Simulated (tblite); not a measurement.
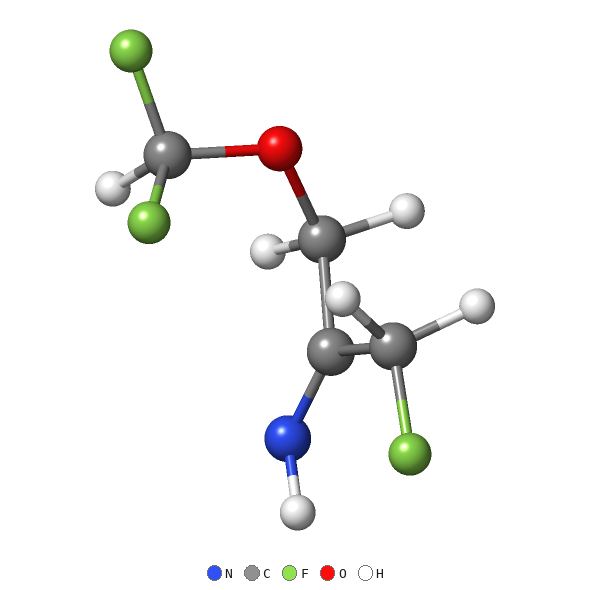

Source: calculation with tblite.

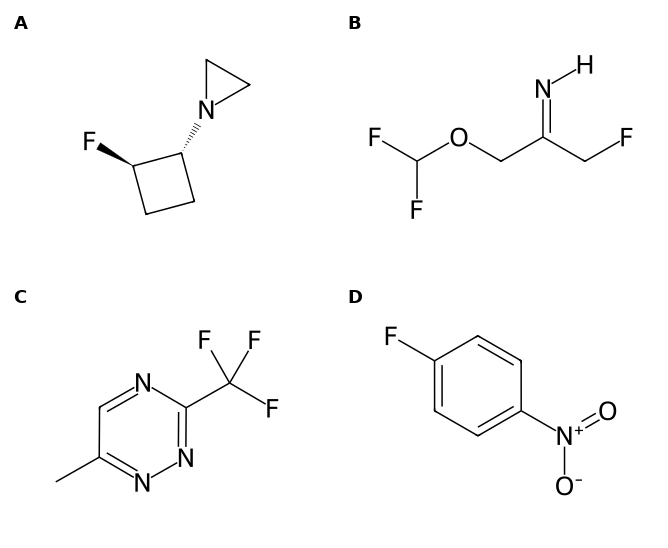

### Which structural formula matches the 3D model?

B, `[H]/N=C(\CF)COC(F)F`.

Cost: 4 timed runs behind this (inputs of 14 to 18 atoms) took 0.34 to 0.53 s of wall time each, on one thread of Arm Neoverse V1 or Arm Neoverse V2. The hosts were shared, so the times are rough.
